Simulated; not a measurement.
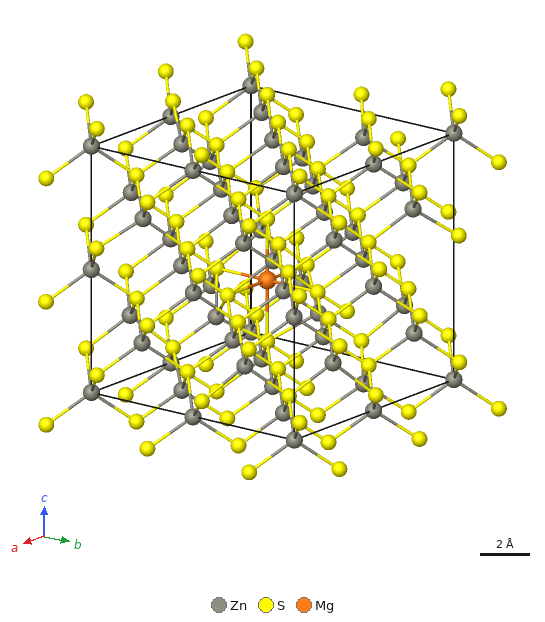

*The structure as given in the input (ball-and-stick view of the cell of the calculation, seen at an oblique angle; bonded neighbours outside the cell are drawn too). An atom can appear more than once, as a periodic image.*

# Single-point calculation of Zn$_{32}$MgS$_{32}$

System: Zn$_{32}$MgS$_{32}$ (defect cell, 65 atoms in the cell).
Method: DFT, r2SCAN, PAW, plane waves.

Input:
```yaml
crystal:
  lattice:
    - [10.712536, 0.000000, 0.000000]
    - [0.000000, 10.712536, 0.000000]
    - [0.000000, 0.000000, 10.712536]
  atoms:
    - { symbol: Zn, position: [0.000239, 0.000425, 0.000723] }
    - { symbol: Zn, position: [0.996204, 0.996396, 0.498218] }
    - { symbol: Zn, position: [0.996198, 0.497931, 0.996689] }
    - { symbol: Zn, position: [0.999045, 0.501607, 0.501899] }
    - { symbol: Zn, position: [0.497738, 0.996389, 0.996690] }
    - { symbol: Zn, position: [0.501436, 0.999192, 0.501912] }
    - { symbol: Zn, position: [0.501436, 0.501620, 0.999469] }
    - { symbol: Zn, position: [0.515277, 0.515385, 0.515652] }
    - { symbol: Zn, position: [0.249527, 0.249710, 0.000812] }
    - { symbol: Zn, position: [0.233900, 0.233975, 0.516451] }
    - { symbol: Zn, position: [0.252282, 0.753962, 0.997584] }
    - { symbol: Zn, position: [0.248871, 0.750916, 0.501826] }
    - { symbol: Zn, position: [0.753771, 0.252477, 0.997587] }
    - { symbol: Zn, position: [0.750757, 0.249057, 0.501820] }
    - { symbol: Zn, position: [0.750718, 0.750909, 0.000830] }
    - { symbol: Zn, position: [0.753392, 0.753578, 0.498305] }
    - { symbol: Zn, position: [0.249529, 0.000530, 0.250002] }
    - { symbol: Zn, position: [0.252292, 0.997293, 0.754256] }
    - { symbol: Zn, position: [0.233890, 0.516164, 0.234256] }
    - { symbol: Zn, position: [0.248872, 0.501537, 0.751197] }
    - { symbol: Zn, position: [0.753767, 0.997291, 0.252784] }
    - { symbol: Zn, position: [0.750718, 0.000530, 0.751200] }
    - { symbol: Zn, position: [0.750755, 0.501538, 0.249340] }
    - { symbol: Zn, position: [0.753393, 0.497996, 0.753869] }
    - { symbol: Zn, position: [0.000388, 0.249715, 0.250003] }
    - { symbol: Zn, position: [0.997096, 0.252511, 0.754266] }
    - { symbol: Zn, position: [0.997089, 0.753971, 0.252809] }
    - { symbol: Zn, position: [0.000344, 0.750899, 0.751199] }
    - { symbol: Zn, position: [0.515956, 0.234077, 0.234339] }
    - { symbol: Zn, position: [0.501363, 0.249040, 0.751190] }
    - { symbol: Zn, position: [0.501359, 0.750905, 0.249334] }
    - { symbol: Zn, position: [0.497782, 0.753592, 0.753887] }
    - { symbol: S, position: [0.125184, 0.125356, 0.125645] }
    - { symbol: S, position: [0.114740, 0.114942, 0.635212] }
    - { symbol: S, position: [0.114728, 0.634930, 0.115237] }
    - { symbol: S, position: [0.124546, 0.625490, 0.625778] }
    - { symbol: S, position: [0.634696, 0.114964, 0.115263] }
    - { symbol: S, position: [0.625316, 0.124726, 0.625768] }
    - { symbol: S, position: [0.625302, 0.625475, 0.125015] }
    - { symbol: S, position: [0.634055, 0.634255, 0.634556] }
    - { symbol: S, position: [0.375837, 0.376026, 0.128053] }
    - { symbol: S, position: [0.374155, 0.374334, 0.623171] }
    - { symbol: S, position: [0.375020, 0.875395, 0.126258] }
    - { symbol: S, position: [0.374823, 0.875213, 0.625110] }
    - { symbol: S, position: [0.875218, 0.375191, 0.126261] }
    - { symbol: S, position: [0.875033, 0.375031, 0.625104] }
    - { symbol: S, position: [0.875364, 0.875540, 0.124685] }
    - { symbol: S, position: [0.874686, 0.874872, 0.626700] }
    - { symbol: S, position: [0.375836, 0.127764, 0.376311] }
    - { symbol: S, position: [0.375030, 0.125964, 0.875696] }
    - { symbol: S, position: [0.374151, 0.622877, 0.374618] }
    - { symbol: S, position: [0.374817, 0.624819, 0.875507] }
    - { symbol: S, position: [0.875216, 0.125970, 0.375489] }
    - { symbol: S, position: [0.875366, 0.124390, 0.875827] }
    - { symbol: S, position: [0.875031, 0.624813, 0.375330] }
    - { symbol: S, position: [0.874674, 0.626408, 0.875164] }
    - { symbol: S, position: [0.127635, 0.376015, 0.376308] }
    - { symbol: S, position: [0.125784, 0.375227, 0.875694] }
    - { symbol: S, position: [0.125783, 0.875398, 0.375510] }
    - { symbol: S, position: [0.124194, 0.875545, 0.875833] }
    - { symbol: S, position: [0.622722, 0.374341, 0.374618] }
    - { symbol: S, position: [0.624632, 0.375010, 0.875500] }
    - { symbol: S, position: [0.624630, 0.875210, 0.375313] }
    - { symbol: S, position: [0.626214, 0.874861, 0.875158] }
    - { symbol: Mg, position: [0.374881, 0.375146, 0.375450] }
  symmetry: { detect: false }
kpoints:
  mp_grid: { grid: [1, 1, 1], shift: [0.25, 0.25, 0.25] }
hamiltonian:
  xc: r2scan
scf:
  occupations: { method: fermi_dirac, width: 0.01 }
output:
  forces: true
  eigenvalues: true
  populations: true
  eigenstates: { kpoints: [[0.25, 0.25, 0.25]], e_range: [-6.0, 6.0], localisation: true }
```

Command:
```bash
dft run in.yaml --threads 4 --pin off --max-ram 61750MiB --runs-dir r --events-out ev --progress --plain --backend cuda --devices 0, --max-vram 37GiB
```

Log:
```
Pseudopotentials: kind: paw
Functional definition: r2SCAN
  parameter k0 = 0.174
  parameter k1 = 0.065
  parameter a1 = 4.9479
  exchange = r2scan_x(k0 = k0, k1 = k1, a1 = a1)
  correlation = r2scan_c
Crystal: 65 atoms, lattice volume = 1229.354 Å³
Basis set: ecut = 500 eV, 31343 PW (Γ), exchange–correlation on 320×320×320 points (64 copies of the dense FFT grid, shifted against one another)
Bands: 358, of which v1, the nominal top of the filled ones, is band 293 counted from 1 (292 counted from 0)
Symmetry: 1 space group operations
k-points: 1
Non-local potential: Zn, projectors of the file, l = 0: 2, l = 1: 2, l = 2: 3, l = 3: 1
Non-local potential: S, projectors of the file, l = 0: 2, l = 1: 2, l = 2: 2
Non-local potential: Mg, projectors of the file, l = 0: 3, l = 1: 2, l = 2: 1
PAW form: soft (Blöchl's): semilocal exchange-correlation on the pseudo side does not see the compensation charge
PAW frozen core: Zn, regenerated for the run's functional (the file was generated under x = pbe(κ = 0.804, μ = 0.2195149727645171), c = pbe(β = 0.06672455060314922))
PAW frozen core: S, regenerated for the run's functional (the file was generated under x = pbe(κ = 0.804, μ = 0.2195149727645171), c = pbe(β = 0.06672455060314922))
PAW frozen core: Mg, regenerated for the run's functional (the file was generated under x = pbe(κ = 0.804, μ = 0.2195149727645171), c = pbe(β = 0.06672455060314922))
PAW one-centre angular grid: Zn, 590 points (default); XC on 261 of its mesh's 2673 points in the sphere
PAW one-centre angular grid: S, 302 points (default); XC on 160 Gauss nodes
PAW one-centre angular grid: Mg, 302 points (default); XC on 224 Gauss nodes
Initial density: superposition of atomic densities (neutral atoms: chi_scale 0, normalization atom), corrected by the library's trained network
Initial wavefunctions: pseudopotential atomic-orbital guess
Functional: x = r2scan, c = r2scan; τ floored in thin density (d = 2e-4 eV/Å³)
SCF iter   1: F=—  HF=-137392.047632 eV  |F-HF|=—  |Δ(HF+E_count)|=         —  Δρ=1.50e-2  dr2=1.51e0  dr2_τ=2.20e-1  ethr=1.77e-3  ⟨swp⟩=7.0  Hψ=1624  notcnv=0  defer=21
preconditioner: auto → Resta (q_TF=auto, 2.411 Å⁻¹)  ε∞=5.9  [insulator: Δε(μ)=0.292 eV  Ē_g=11.520 eV  σ=0.010 eV  W_gap=1.00  n_scr=256 (ndim 8)  ℏωp=25.5 eV  f_vac=0.019  D(μ)=0.00/eV (n_scr^D=0)  ε∞_Penn≈5.9]
SCF iter   2: F=—  HF=-137392.090492 eV  |F-HF|=—  |Δ(HF+E_count)|=   4.29e-2  Δρ=2.22e-3  dr2=4.10e-2  dr2_τ=9.04e-3  ethr=2.57e-4  ⟨swp⟩=3.0  Hψ=683  notcnv=0  defer=58
SCF iter   3: F=—  HF=-137392.036134 eV  |F-HF|=—  |Δ(HF+E_count)|=   5.44e-2  Δρ=3.07e-3  dr2=5.86e-2  dr2_τ=4.87e-4  ethr=7.00e-6  ⟨swp⟩=3.0  Hψ=571  notcnv=0  defer=58
SCF iter   4: F=—  HF=-137392.031608 eV  |F-HF|=—  |Δ(HF+E_count)|=   4.53e-3  Δρ=5.95e-4  dr2=3.29e-3  dr2_τ=1.54e-4  ethr=7.00e-6  ⟨swp⟩=2.0  Hψ=564  notcnv=0  defer=58
SCF iter   5: F=—  HF=-137392.032341 eV  |F-HF|=—  |Δ(HF+E_count)|=   7.33e-4  Δρ=1.58e-4  dr2=3.58e-4  dr2_τ=6.13e-6  ethr=5.62e-7  ⟨swp⟩=2.0  Hψ=557  notcnv=0  defer=58
SCF iter   6: F=—  HF=-137392.031001 eV  |F-HF|=—  |Δ(HF+E_count)|=   1.34e-3  Δρ=1.36e-4  dr2=1.49e-4  dr2_τ=1.30e-6  ethr=6.11e-8  ⟨swp⟩=2.0  Hψ=593  notcnv=0  defer=58
SCF iter   7: F=—  HF=-137392.030915 eV  |F-HF|=—  |Δ(HF+E_count)|=   8.64e-5  Δρ=2.88e-5  dr2=1.11e-5  dr2_τ=1.14e-7  ethr=2.54e-8  ⟨swp⟩=2.0  Hψ=557  notcnv=0  defer=58
SCF iter   8: F=—  HF=-137392.031559 eV  |F-HF|=—  |Δ(HF+E_count)|=   6.44e-4  Δρ=9.40e-6  dr2=1.18e-6  dr2_τ=3.65e-8  ethr=1.90e-9  ⟨swp⟩=2.0  Hψ=588  notcnv=0  defer=58
SCF iter   9: F=—  HF=-137392.031559 eV  |F-HF|=—  |Δ(HF+E_count)|=   2.34e-7  Δρ=5.76e-6  dr2=3.25e-7  dr2_τ=4.41e-9  ethr=2.02e-10  ⟨swp⟩=2.0  Hψ=593  notcnv=0  defer=58
SCF iter  10: F=—  HF=-137392.031559 eV  |F-HF|=—  |Δ(HF+E_count)|=   3.59e-8  Δρ=3.80e-6  dr2=1.26e-7  dr2_τ=1.38e-9  ethr=1.71e-11  ⟨swp⟩=17.0  Hψ=2135  notcnv=0
SCF iter  11: F=-137392.031559 eV  HF=-137392.031559 eV  |F-HF|=6.26e-9  |Δ(HF+E_count)|=   4.81e-8  Δρ=1.13e-6  dr2=8.95e-9  dr2_τ=2.41e-10  ethr=1.71e-11  ⟨swp⟩=4.0  Hψ=1201  notcnv=0
SCF 1 converged in 11 iterations: F = -137392.031559 eV  dr2 = 8.95e-9
  greatest PAW one-centre occupation: 1.000 electrons in one spin orbital (limit 2), on the Mg atom at site 64 (counted from 0), in its partial waves of l = 0
```

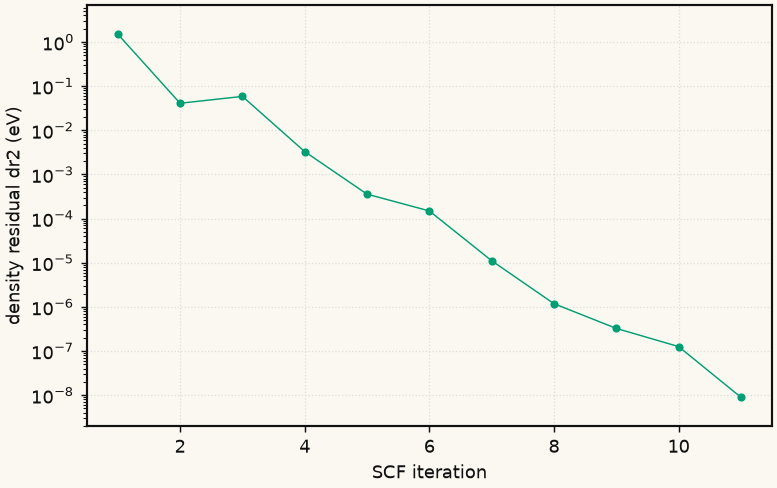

*Convergence of the self-consistent field: density residual dr2 against the SCF iteration.*

The residual falls almost steadily, with no more than small rises.

```
NSCF: frozen V_eff on 1 k-points
SCF converged after 11 iterations
Free energy (F): -137392.031559 eV
Harris-Foulkes:  -137392.031559 eV  (|F-HF|=6.26e-9)
Internal energy: -137392.031559 eV  (E = F + TS)
E sigma→0 (E₀):  -137392.031559 eV
Entropy (-TS):   -0.000000 eV (-0.000 meV/atom)
Fermi energy:    9.562982 eV
--- Per-component energies (eV) ---
  E_band       = -202.039689
  E_kinetic    = 7705.294086
  E_local      = -66304.437667  (includes V_loc(G=0)·N_el)
  E_nonlocal   = 20776.985464
  E_hartree    = 27754.646048
  E_xc         = -6949.669530
  E_vxc        = -4807.364000  (∫ρ·V_xc dr)
  E_paw        = -78993.603867  (= ΣΔE_a)
  E_vpaw       = -13320.732149  (= ΣTr[D̂ρ^β])
  E_aug_tail   = -0.001626  (compensation charges beyond the density's cutoff)
  E_vtau       = 238.904927  (kinetic-family band-sum trace: ∫τ·v_τ [+ j·A + Jᵃ·Aᵃ] dr)
  E_ewald      = -41371.861924
  E_core_change = -9.382544  (= ΣΔE_core)
  E_smearing   = -0.000000  (= −TS)
  E_closure    = 0.000000  (closes the sum)
  Σ components = -137392.031559   (vs F -137392.031559, Δ=0.00e0)
--- Forces (eV/Å), atoms counted from 1 ---
  atom   1  Zn    -0.01090046    -0.01062741    -0.01110119
  atom   2  Zn    -0.00159496    -0.00132453     0.00180695
  atom   3  Zn    -0.00162860     0.00175543    -0.00137463
  atom   4  Zn    -0.01267728    -0.01307140    -0.01289179
  atom   5  Zn     0.00265247    -0.00123721    -0.00118286
  atom   6  Zn    -0.01315246    -0.01257144    -0.01285547
  atom   7  Zn    -0.01314557    -0.01316051    -0.01237329
  atom   8  Zn     0.01935354     0.02092091     0.02144336
  atom   9  Zn     0.00697380     0.00731141    -0.01188246
  atom  10  Zn    -0.03388665    -0.03168809     0.02427152
  atom  11  Zn    -0.00785380    -0.00262238    -0.00286985
  atom  12  Zn     0.00901667     0.00675761    -0.01547762
  atom  13  Zn    -0.00291707    -0.00856559    -0.00308883
  atom  14  Zn     0.00672188     0.00883504    -0.01507824
  atom  15  Zn     0.00626102     0.00626152    -0.00975287
  atom  16  Zn    -0.00031080    -0.00006287    -0.00225890
  atom  17  Zn     0.00667835    -0.01238947     0.00710629
  atom  18  Zn    -0.00792478    -0.00275033    -0.00274978
  atom  19  Zn    -0.03300348     0.02329754    -0.03074243
  atom  20  Zn     0.00879164    -0.01544736     0.00726341
  atom  21  Zn    -0.00269878    -0.00287372    -0.00887028
  atom  22  Zn     0.00650707    -0.00984438     0.00639514
  atom  23  Zn     0.00722032    -0.01511174     0.00870491
  atom  24  Zn    -0.00027986    -0.00196533     0.00001804
  atom  25  Zn    -0.01311292     0.00684545     0.00739322
  atom  26  Zn    -0.00211702    -0.00829261    -0.00358670
  atom  27  Zn    -0.00246781    -0.00323084    -0.00837694
  atom  28  Zn    -0.00993271     0.00645588     0.00623490
  atom  29  Zn     0.02222687    -0.03140371    -0.03073844
  atom  30  Zn    -0.01581502     0.00909219     0.00800873
  atom  31  Zn    -0.01556796     0.00783831     0.00928338
  atom  32  Zn    -0.00145355    -0.00103896    -0.00101294
  atom  33  S      0.00613953     0.00583310     0.00584533
  atom  34  S     -0.00586517    -0.00551094     0.01788744
  atom  35  S     -0.00594359     0.01740432    -0.00611194
  atom  36  S      0.00608805    -0.00019592    -0.00016905
  atom  37  S      0.01930273    -0.00811400    -0.00812007
  atom  38  S     -0.00022765     0.00609700    -0.00044510
  atom  39  S      0.00054205     0.00004044     0.00608880
  atom  40  S      0.00600500     0.00669997     0.00639685
  atom  41  S      0.00633534     0.00616613     0.04733029
  atom  42  S     -0.00417866    -0.00472373    -0.02309581
  atom  43  S      0.00145391     0.00166753    -0.00124076
  atom  44  S      0.00402077     0.00032482     0.00619351
  atom  45  S      0.00310881     0.00197137    -0.00132298
  atom  46  S     -0.00008100     0.00358947     0.00623282
  atom  47  S      0.00070754     0.00321246     0.00663654
  atom  48  S      0.00055955     0.00039969    -0.00307933
  atom  49  S      0.00712916     0.04789061     0.00615668
  atom  50  S      0.00120636    -0.00116175     0.00091944
  atom  51  S     -0.00467749    -0.02254860    -0.00442699
  atom  52  S      0.00393317     0.00622727    -0.00006630
  atom  53  S      0.00370048    -0.00124812     0.00120780
  atom  54  S      0.00095260     0.00617375     0.00361507
  atom  55  S     -0.00062141     0.00617338     0.00328292
  atom  56  S      0.00096900    -0.00340891     0.00044126
  atom  57  S      0.04712882     0.00656753     0.00624381
  atom  58  S     -0.00134192     0.00071228     0.00230596
  atom  59  S     -0.00115909     0.00302586     0.00092269
  atom  60  S      0.00666395     0.00212248     0.00230554
  atom  61  S     -0.02309644    -0.00537604    -0.00445263
  atom  62  S      0.00650710     0.00361885    -0.00071907
  atom  63  S      0.00637417    -0.00134833     0.00347882
  atom  64  S     -0.00276652     0.00197243     0.00164575
  atom  65  Mg     0.01114191     0.00978119     0.00875366
  max |Σ_I F_I| component: 3.05e-4 eV/Å
--- Band table (eV) ---
  k-point 0: bands = ["-72.3602", "-37.4713", "-37.4712", "-37.4620", "-7.7979", "-7.5248", "-7.4543", "-7.4542", "-7.2566", "-7.2095", ... 148 levels left out ..., "0.0609", "0.0609", "0.0612", "0.0708", "0.0708", "0.0804", "0.0805", "0.0825", "0.0825", "0.0828", "0.0835", "0.0935", "0.0935", "0.0956", "0.1025", "0.1025", "0.1043", "0.1159", "0.1209", "0.1209", "0.1299", "0.1299", "0.1368", "0.1400", "0.1683", "0.1683", "0.1810", "0.1810", "0.1837",
      "0.2282", "0.2547", "0.2548", "0.3428", "0.3428", "0.3481", "0.3570", "0.3570", "0.3731", "0.7052", "0.7769", "0.7771", "0.9909", "1.0368", "1.0370", "1.1775", "1.1806", "1.1806", "1.2687", "1.2730", "1.2731", "1.4264", "1.4564", "1.4565", "1.4595", "1.6219", "1.6220", "1.6262", "1.6632", "1.6632", "1.6735", "2.3609", "2.3767", "2.3767", "2.4915", "2.4927", "2.4927", "2.7668", "2.8312", "2.8314",
      "2.9376", "2.9378", "2.9532", "3.0078", "3.0578", "3.0580", "3.2255", "3.3159", "3.3161", "3.4746", "3.5584", "3.5584", "3.5948", "3.6031", "3.6031", "3.6413", "3.6414", "3.6521", "3.7489", "3.7490", "3.7517", "3.7858", "3.7973", "3.7975", "3.8635", "3.8635", "3.8825", "4.0615", "4.1170", "4.1171", "4.2901", "4.2901", "4.3344", "4.3347", "4.3460", "4.3773", "4.4933", "4.4934", "4.5021", "4.5587",
      "4.5589", "4.6039", "4.6212", "4.6403", "4.6403", "4.6740", "4.6976", "4.6976", "4.8326", "4.8326", "4.8719", "4.8792", "5.1173", "5.1173", "5.1782", "5.1783", "5.2083", "5.2376", "5.2868", "5.2869", "5.4464", "5.4465", "5.5127", "5.8525", "5.8526", "9.4085", "9.7175", "9.8670", "9.9926", "9.9929", "10.1989", "10.3100", "10.3101", "10.4717", "10.5253", "10.5761", "10.5762", "10.6745", "10.6750", "10.7187",
      "10.7739", "10.7740", "10.8341", "10.8343", "10.8344", "10.9109", "11.0036", "11.0038", "11.1827", "11.1934", "11.1935", "11.2074", "11.2077", "11.2520", "11.3023", "11.3826", "11.3827", "11.4528", "11.4528", "11.4741", "11.5026", "11.5867", "11.5867", "11.9254", "11.9348", "11.9351", "12.2121", "12.2134", "12.2136", "12.3675", "12.3676", "12.3773", "12.3855", "12.4653", "12.4654", "12.5198", "12.5198", "12.6083", "12.6244", "12.7040",
      "12.7040", "12.7362", "12.9226", "12.9493", "12.9497", "13.0652", "13.0652", "13.1170", "13.1863", "13.1864", "13.2992"]
--- Löwdin populations: 65 sites ---
  site symbol       q [e]
     0     Zn     10.7026
     1     Zn     10.7087
     2     Zn     10.7087
     3     Zn     10.7179
     4     Zn     10.7087
     5     Zn     10.7179
     6     Zn     10.7179
     7     Zn     10.7915
     8     Zn     10.7078
     9     Zn     10.7785
    10     Zn     10.7062
    11     Zn     10.7103
    12     Zn     10.7062
    13     Zn     10.7103
    14     Zn     10.6974
    15     Zn     10.7066
    16     Zn     10.7078
    17     Zn     10.7062
    18     Zn     10.7785
    19     Zn     10.7103
    20     Zn     10.7062
    21     Zn     10.6974
    22     Zn     10.7103
    23     Zn     10.7066
    24     Zn     10.7078
    25     Zn     10.7062
    26     Zn     10.7062
    27     Zn     10.6974
    28     Zn     10.7785
    29     Zn     10.7103
    30     Zn     10.7103
    31     Zn     10.7066
    32      S      7.1241
    33      S      7.1110
    34      S      7.1110
    35      S      7.1251
    36      S      7.1110
    37      S      7.1251
    38      S      7.1251
    39      S      7.1137
    40      S      7.1439
    41      S      7.1445
    42      S      7.1175
    43      S      7.1182
    44      S      7.1175
    45      S      7.1182
    46      S      7.1252
    47      S      7.1267
    48      S      7.1439
    49      S      7.1175
    50      S      7.1445
    51      S      7.1182
    52      S      7.1175
    53      S      7.1252
    54      S      7.1182
    55      S      7.1267
    56      S      7.1440
    57      S      7.1175
    58      S      7.1175
    59      S      7.1252
    60      S      7.1444
    61      S      7.1182
    62      S      7.1182
    63      S      7.1266
    64     Mg      8.6592
  spilling = 0.010948 (of n_electrons = 586.000000)
```

Summary:

```json
{"quantity": "outcome", "value": "converged"}
{"quantity": "electrons treated", "value": "586"}
{"quantity": "free energy", "value": "−137392.0316 eV"}
{"quantity": "Fermi energy", "value": "9.563 eV"}
{"quantity": "largest force (length of the vector)", "value": "0.052 eV/Å"}
{"quantity": "hardware", "value": "1 × NVIDIA H100 80GB HBM3, 4 threads of AMD EPYC, 65 GiB of memory available, shared host"}
{"quantity": "wall time", "value": "14 s (CPU time 18 s)"}
{"quantity": "peak memory", "value": "3 GiB"}
```

Notes:

The k-point mesh is coarse for a cell of this size, so the results may not be converged.
